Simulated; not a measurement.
**W2Br: one candidate structure**

Aim: relax W2Br from this start, Fe2P type (P-62m, No. 189), and see where it ends.

Method: DFT PBE, scalar-relativistic, plane waves, PAW.

1 further run of the same task is left out (set aside as unsound or not needed).

### 1 The starting structure

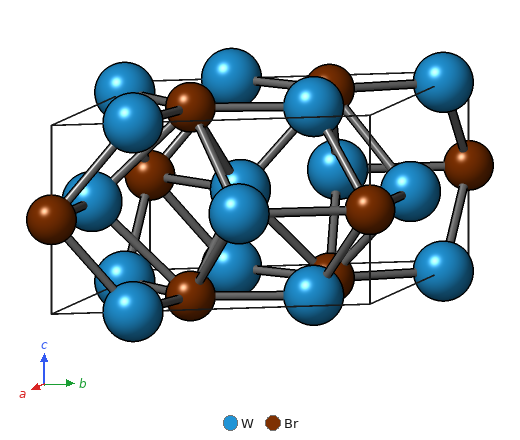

The starting structure, seen slightly off an axis (tungsten blue, bromine brown). Atoms on the faces are drawn again on the opposite ones.

Structure file:

```cif
data_structure
_symmetry_space_group_name_H-M 'P 1'
_symmetry_Int_Tables_number 1
_cell_length_a 6.8096
_cell_length_b 6.8096
_cell_length_c 3.9824
_cell_angle_alpha 90.000
_cell_angle_beta 90.000
_cell_angle_gamma 120.000
_cell_volume 159.93
loop_
_atom_site_label
_atom_site_type_symbol
_atom_site_fract_x
_atom_site_fract_y
_atom_site_fract_z
_atom_site_occupancy
W1 W 0.25600 0.00000 0.00000 1
W2 W 0.74399 0.74399 0.00000 1
W3 W 0.00000 0.25600 0.00000 1
W4 W 0.58901 0.00000 0.50000 1
W5 W 0.41099 0.41099 0.50000 1
W6 W 0.00000 0.58901 0.50000 1
Br1 Br 0.33333 0.66667 0.00000 1
Br2 Br 0.66667 0.33333 0.00000 1
Br3 Br 0.00000 0.00000 0.50000 1
```

### 2 Probe: one point at the start

input.yaml

```yaml
crystal:
  lattice:
    - [6.8095937578, 0.0, 0.0]
    - [-3.404796879, 5.8972811838, 0.0]
    - [0.0, 0.0, 3.982401903]
  atoms:
    - { symbol: W, position: [0.256005, 0.0, 0.0] }
    - { symbol: W, position: [0.743995, 0.743995, 0.0] }
    - { symbol: W, position: [0.0, 0.256005, 0.0] }
    - { symbol: W, position: [0.589005, 0.0, 0.5] }
    - { symbol: W, position: [0.410995, 0.410995, 0.5] }
    - { symbol: W, position: [0.0, 0.589005, 0.5] }
    - { symbol: Br, position: [0.3333333333, 0.6666666667, 0.0] }
    - { symbol: Br, position: [0.6666666667, 0.3333333333, 0.0] }
    - { symbol: Br, position: [0.0, 0.0, 0.5] }
basis:
  ecutwfc: 420
kpoints:
  mp_grid: { grid: [3, 3, 4] }
hamiltonian:
  xc: pbe
scf:
  occupations: { method: gaussian, width: 0.1 }
  lower_state_search: "off"
output:
  forces: true
  stress: true
  eigenvalues: true
```

Command:

```console
dft run input.yaml --threads 1 --pin off --max-ram 2560MiB --backend cpu --events-out ev --progress --plain --runs-dir out
```

The program printed (excerpt; [...] marks lines left out):

```text
Warning: RAYON_NUM_THREADS=1 ignored (pool sized by the plan → 1); use --threads N
[...]
Pseudopotentials: kind: paw
Pseudopotential: W, paw, valence charge 14, recommended cutoff 420 eV (normal), W.paw
Pseudopotential: Br, paw, valence charge 7, recommended cutoff 420 eV (normal), Br.paw
Functional definition: PBE
[...]
Crystal: 9 atoms, lattice volume = 159.926 Å³
Basis set: ecut = 420 eV, 3121 PW (Γ), exchange–correlation on 96×96×54 points (8 copies of the dense FFT grid, shifted against one another)
Bands: 63, of which v1, the nominal top of the filled ones, is band 53 counted from 1 (52 counted from 0)
Symmetry: 12 space group operations
Space group: P-62m (ITA 189), of the structure as read, at distance tolerance 5.4e-5 Å
[...]
Entropy (-TS):   -0.062210 eV (-6.912 meV/atom)
Fermi energy:    17.589177 eV
[...]
--- Forces (eV/Å), atoms counted from 1 ---
  atom   1  W      0.67637105     0.00000000     0.00000000
  atom   2  W     -0.33818553    -0.58575451     0.00000000
  atom   3  W     -0.33818553     0.58575451     0.00000000
  atom   4  W      0.55703953     0.00000000     0.00000000
  atom   5  W     -0.27851977    -0.48241039     0.00000000
  atom   6  W     -0.27851977     0.48241039     0.00000000
  atom   7  Br     0.00000000    -0.00000000     0.00000000
  atom   8  Br     0.00000000     0.00000000     0.00000000
[...]
--- Stress (GPa, compression-positive) ---
      -15.612268      -0.000000       0.000000
       -0.000000     -15.612268       0.000000
        0.000000       0.000000       3.201820
  P = ⅓ Tr σ = -9.3409 GPa (-93.409 kbar)
--- Band table (eV; the first three rows and the last of 9) ---
[...]
```

It took 8.7 s on 1 thread of Arm Neoverse V2, shared host; peak memory 0.36 GiB.

The probe gives pressure -9.3 GPa, largest force 0.68 eV/Å, gap on this mesh none (metal). Stress or forces are large, so a loose relaxation on a coarse mesh comes first.

(Continued in part 2 of 3.)
